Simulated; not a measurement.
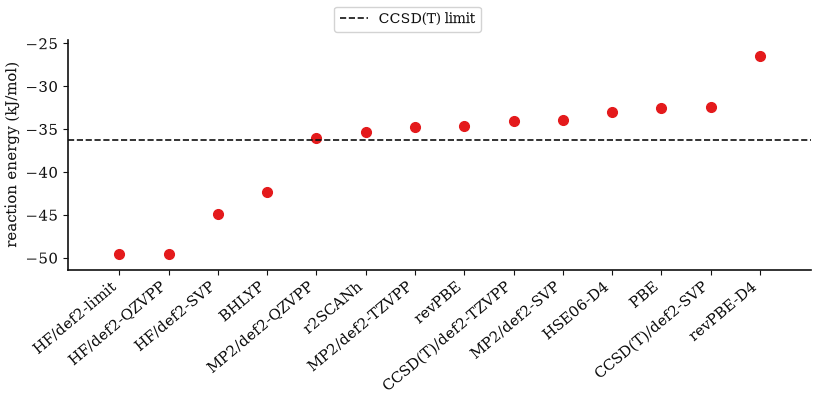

Electronic reaction energy of CH₆SSi (CS[SiH3]) + HBr (Br) → SiH₃Br ([SiH3]Br) + CH₄S (CS) (SMILES in brackets) at several levels (functionals in def2-TZVPP unless a basis is named), isolated molecules at PBE0-D4 triple-zeta geometries, minima by their frequencies, no zero-point or thermal terms. The line is frozen-core CCSD(T) at the basis limit (MP2 extrapolated from triple and quadruple zeta, plus CCSD(T) less MP2 in a smaller set). No dispersion term is added to BHLYP, r2SCANh, revPBE and PBE. The distance of HF/def2-SVP, MP2/def2-QZVPP, MP2/def2-TZVPP, CCSD(T)/def2-TZVPP, MP2/def2-SVP and CCSD(T)/def2-SVP to the limit includes basis error.

Which level comes closest to the line (CCSD(T) limit), and which misses most?

Answer. Closest MP2/def2-QZVPP (−36.1 kJ/mol), against −36.2 kJ/mol; farthest HF/def2-limit (−49.5 kJ/mol).

Give the values.

Answer.
```csv
level,kJ/mol,less CCSD(T) limit
HF/def2-limit,−49.5,−13.3
HF/def2-QZVPP,−49.5,−13.3
HF/def2-SVP,−44.9,−8.7
BHLYP,−42.4,−6.2
MP2/def2-QZVPP,−36.1,0.1
r2SCANh,−35.3,0.9
MP2/def2-TZVPP,−34.8,1.4
revPBE,−34.6,1.6
CCSD(T)/def2-TZVPP,−34.1,2.2
MP2/def2-SVP,−34.0,2.2
HSE06-D4,−33.0,3.2
PBE,−32.6,3.7
CCSD(T)/def2-SVP,−32.4,3.8
revPBE-D4,−26.4,9.8
CCSD(T) limit,−36.2,0.0
```

Note: no scalar relativity up to krypton; outer-core shells are correlated without core-valence functions, which makes the correlated values less sure.
